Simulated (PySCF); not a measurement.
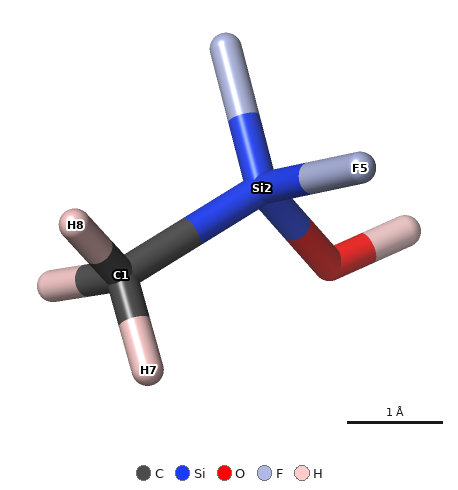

Figure 1. The input geometry (stick view, seen at a tilt; atoms are numbered from 1 in the order of the input).

## Run report: CH$_{4}$F$_{2}$OSi, energy and gradient calculation

CH$_{4}$F$_{2}$OSi, SMILES C[Si](O)(F)F, computed with HF/STO-3G, RHF (PySCF 2.14.0).

The geometry comes from this level: PBE0-D4/def2-TZVP. Figures and captions count atoms from 1; the log counts them from 0 in places.

### Input (run.py)
```python
# C[Si](O)(F)F
import pyscf.grad
from pyscf import gto

molecule = gto.M(
    atom='''
C     -2.247640     0.640428    -0.306514
Si     1.096230    -0.246987    -0.363772
O      2.047329    -0.906880     2.471762
F      1.563559    -2.596484    -2.176776
F      2.781488     1.951520    -1.526710
H     -3.393003    -0.907258     0.433881
H     -2.536201     2.292805     0.894407
H     -2.910367     1.091317    -2.207389
H      3.765657    -1.405767     2.748985
''',
    max_memory=1860,
    basis='sto-3g',
    unit='bohr',
    verbose=3,
)

hf = molecule.RHF()
hf.conv_tol = 1e-10
hf.kernel()
if not hf.converged:
    hf = hf.newton().run(hf.mo_coeff, hf.mo_occ)

energy = hf.e_tot
print('Final energy', energy)
grad = hf.Gradients().kernel()
dip = hf.dip_moment()
pop, q = hf.mulliken_pop()
```

Run on 1 thread of Intel Xeon @ 2.70GHz, 189 GiB of memory available, shared host.

Launched with:
```bash
OMP_NUM_THREADS=1 python run.py
```

### Log
```
converged SCF energy = -595.339292578575
Final energy -595.339292578575
--------------- RHF gradients ---------------
         x                y                z
0 C     0.0105741396    -0.0023316854    -0.0036282883
1 Si    -0.0055059642    -0.0000164880     0.0100860187
2 O     0.0282940530    -0.0046860680    -0.0200886654
3 F    -0.0015950717     0.0073779227     0.0036357722
4 F    -0.0052478553    -0.0062785514     0.0016732320
5 H    -0.0028988952    -0.0083069407     0.0035891549
6 H     0.0012813575     0.0074177156     0.0058813860
7 H    -0.0012323054     0.0016328666    -0.0090953593
8 H    -0.0236694584     0.0051912286     0.0079467492
----------------------------------------------
Dipole moment(X, Y, Z, Debye): -0.09309, -0.01859,  0.30638
 ** Mulliken pop  **
pop of  0 C 1s            1.99212
pop of  0 C 2s            1.23906
pop of  0 C 2px           1.12673
pop of  0 C 2py           1.03088
pop of  0 C 2pz           1.02023
pop of  1 Si 1s           1.99960
pop of  1 Si 2s           1.98676
pop of  1 Si 3s           0.99600
pop of  1 Si 2px          1.96566
pop of  1 Si 2py          1.96535
pop of  1 Si 2pz          1.96456
pop of  1 Si 3px          0.70425
pop of  1 Si 3py          0.57798
pop of  1 Si 3pz          0.55958
pop of  2 O 1s            1.99752
pop of  2 O 2s            1.81175
pop of  2 O 2px           1.30941
pop of  2 O 2py           1.86194
pop of  2 O 2pz           1.55021
pop of  3 F 1s            1.99912
pop of  3 F 2s            1.95518
pop of  3 F 2px           1.93566
pop of  3 F 2py           1.68590
pop of  3 F 2pz           1.78408
pop of  4 F 1s            1.99912
pop of  4 F 2s            1.95518
pop of  4 F 2px           1.81015
pop of  4 F 2py           1.72042
pop of  4 F 2pz           1.87507
pop of  5 H 1s            0.93435
pop of  6 H 1s            0.93434
pop of  7 H 1s            0.93643
pop of  8 H 1s            0.81543
 ** Mulliken atomic charges  **
charge of    0C =     -0.40901
charge of    1Si =      1.28026
charge of    2O =     -0.53083
charge of    3F =     -0.35993
charge of    4F =     -0.35994
charge of    5H =      0.06565
charge of    6H =      0.06566
charge of    7H =      0.06357
charge of    8H =      0.18457
```

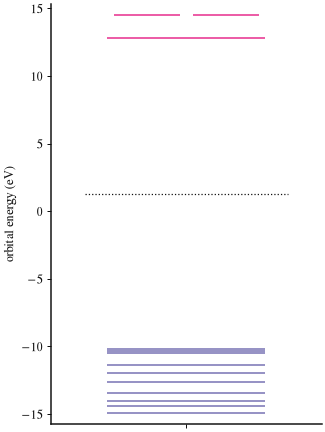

Figure 2. Orbital energies near the frontier; the dotted line parts filled from empty levels, and levels within 0.02 eV of each other stand side by side. Highest filled −10.22 eV, lowest empty 12.80 eV, 23.02 eV apart.

### Results in brief

| quantity | value |
| --- | --- |
| outcome | converged |
| total energy | −595.339293 hartree |
| basis functions | 33 |
| largest force | 1.801 eV/Å |
| HOMO | −10.22 eV |
| LUMO | 12.80 eV |
| dipole moment | 0.32 D |
| wall time | 2.9 s |
| peak memory | 0.12 GiB |
